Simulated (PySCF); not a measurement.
## Electronic structure of C4H14BN (B(NMe2Et)H3) in real space

```csv
atom,x (Å),y (Å),z (Å)
B,0.4395,-0.0523,-1.6090
N,0.4144,-0.0686,0.0337
C,1.4559,-1.0022,0.4944
C,0.7207,1.2792,0.5383
C,-0.8926,-0.5537,0.5581
C,-2.1056,0.2530,0.1534
H,1.4638,-1.0604,1.5953
H,2.4298,-0.6582,0.1277
H,1.2550,-1.9932,0.0698
H,-0.0150,1.9916,0.1509
H,0.7174,1.2925,1.6408
H,1.7091,1.5738,0.1653
H,-0.9952,-1.5843,0.1898
H,-0.8103,-0.6000,1.6595
H,-2.9991,-0.2172,0.5898
H,-2.2188,0.2761,-0.9376
H,-2.0685,1.2882,0.5227
H,1.6054,0.1802,-1.9090
H,-0.3123,0.8390,-1.9780
H,0.0689,-1.1694,-1.9564
```

Geometry: PBE0-D3(BJ)/def2-SVP.

All numbers below come from PBE0/pcSseg-1, SCF density, gas phase, non-relativistic (PySCF).

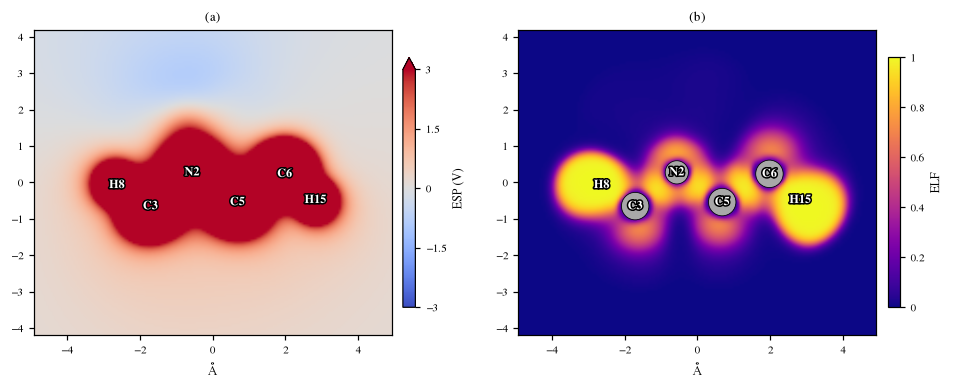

Figure 1. (a) molecular electrostatic potential; (b) ELF on the plane of atoms C3, N2 and C5. Grey discs cover the atomic cores in the ELF map.

**What do the fields say about this system?**

The plane passes through N, C and H nuclei. C–N (1.47 Å): the ELF peaks at about 0.95 between the atoms: localised, covalent bonding. C–C (1.51 Å): the ELF peaks at about 0.95 between the atoms: a shared electron pair. C–H (1.10 Å): the ELF climbs to about 1 towards the hydrogen, as it does in any bond to H; a covalent bond by its length. In this plane, outside the dense part of the molecule, the potential is most negative (−0.8 V) near H19, which lies off the plane.

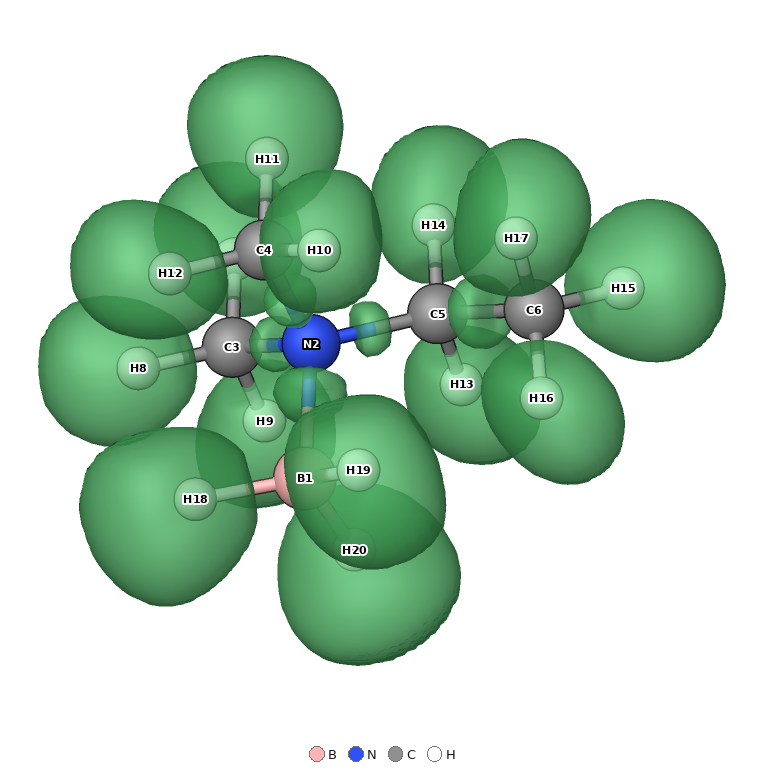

Figure 2. Isosurface of the ELF at 0.85 (green), seen at a tilt. Only the valence region is drawn (cores and ρ < 0.01 e/Å³ removed).

**Describe the localisation domains.**

At this value the surface marks out one region between bonded B–N atoms (shared pairs), one region between bonded C–C atoms (shared pairs), three regions between bonded C–N atoms (shared pairs) and 14 regions around hydrogen nuclei.

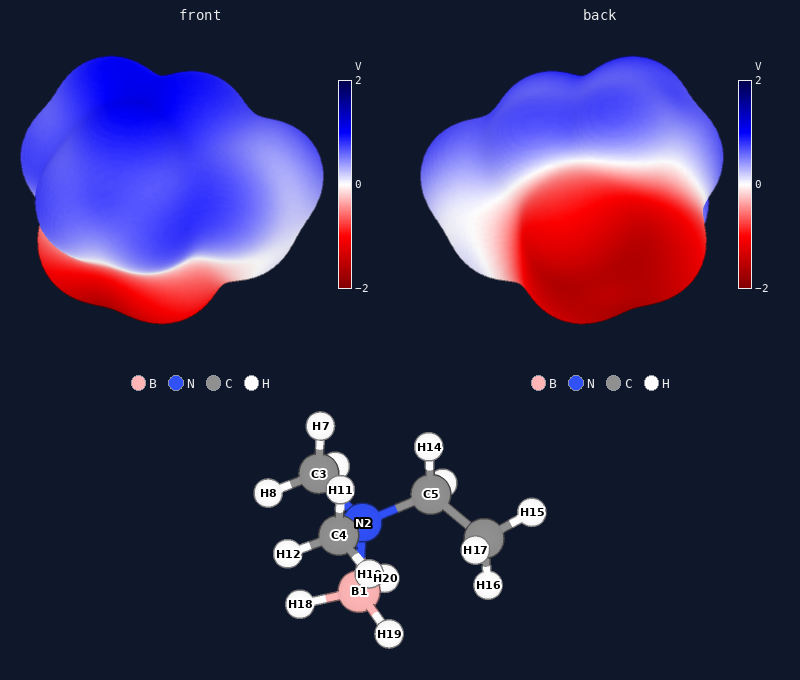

Figure 3. The electrostatic potential painted on the density surface at 0.001 e/bohr³, seen from the front and from behind; the colour scale runs from red (negative) to blue (positive). The bare structure is drawn below in the same view.

**Which sites attract a positive test charge, and which a negative one?**

A positive charge is drawn to the negative regions and a negative charge to the positive ones. The most negative region (about −1.6 V) lies over H20, the most positive (about +1.1 V) over H7, H11 and H14.

**How polar is the molecule by this calculation?**

Its dipole moment is 5.08 D.

Timing: the PBE0/pcSseg-1 NMR shielding run behind this (20 atoms in its input) took 65 s (wall time) on one thread of AMD EPYC, with a peak memory of 0.97 GiB. The host was shared, so the time is rough.
